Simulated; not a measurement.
CH₅BN (charge −1): single-point calculation

The run: single-point calculation of CH₅BN, charge −1. Method and program: r2SCAN/def2-TZVP, RKS.

The geometry was optimised with PBE0/def2-SVP.

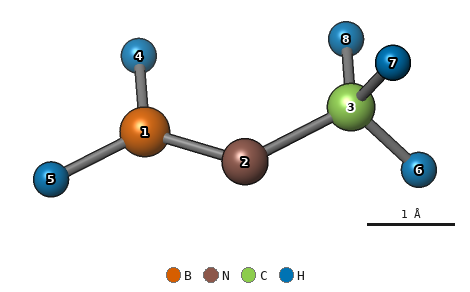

Figure 1. The structure (ball-and-stick view, seen at a tilt; atoms are numbered from 1 in the order of the input). Bond lengths as drawn: B–H 1.25 to 1.26 Å, B–N 1.36 Å, C–H 1.12 to 1.13 Å and C–N 1.42 Å.

**Input**
```yaml
crystal:
  periodic: [false, false, false]
  atoms:
    - symbol: B
      position_ang: [-0.297403, 1.038973, -0.821379]
    - symbol: "N"
      position_ang: [0.319153, 0.632685, 0.321139]
    - symbol: C
      position_ang: [0.310479, -0.731476, 0.698790]
    - symbol: H
      position_ang: [-0.902972, 0.259407, -1.605750]
    - symbol: H
      position_ang: [-0.295048, 2.236985, -1.161375]
    - symbol: H
      position_ang: [-0.151017, -0.902838, 1.703760]
    - symbol: H
      position_ang: [1.338552, -1.159750, 0.808158]
    - symbol: H
      position_ang: [-0.229543, -1.431286, 0.001057]
basis:
  gaussian:
    orbitals: def2-TZVP
total_charge: -1
hamiltonian:
  xc: {name: r2SCAN}
```

Run on 1 thread of Arm Neoverse V2, 24 GiB of memory available, shared host.

Command:
```bash
dft run molecule.yaml --threads 1 --pin off --max-ram 3480MiB --events-out events.jsonl --progress --plain --runs-dir runs
```

**Log**
```
Functional definition: r2SCAN
  name "r2SCAN"
  parameter k0 = 0.174
  parameter k1 = 0.065
  parameter a1 = 4.9479
  exchange = r2scan_x(k0 = k0, k1 = k1, a1 = a1)
  correlation = r2scan_c
724 factors; their error is unknown
mean field evaluation 1: about -3281.1217 eV, gradient 3.3e1 eV
mean field evaluation 2: about -3275.4055 eV, gradient 5.9e1 eV
mean field evaluation 4: about -3284.1042 eV, gradient 2.8e0 eV
mean field evaluation 8: about -3284.1320 eV, gradient 3.1e-2 eV
mean field evaluation 16: about -3284.1146 eV, gradient 2.0e-5 eV
mean field -3284.11458158 eV, -120.6889848203 hartree, gradient 2.0e-5 eV, S^2 0.000000; 0 other end points of the search recorded, 0 dependent functions left out
reference -3284.11459386 eV, -120.6889852717 hartree; 12, 12 occupied and 111, 111 virtual orbitals, 724 factors
Total energy: -3284.11459386 eV, -120.6889852717 hartree
```

**Results in brief**

```json
{"quantity": "outcome", "value": "converged"}
{"quantity": "total energy", "value": "−120.688985 hartree"}
{"quantity": "basis functions", "value": "123"}
{"quantity": "SCF solution under orbital rotations", "value": "stable"}
{"quantity": "wall time", "value": "4.2 s"}
{"quantity": "peak memory", "value": "0.13 GiB"}
```
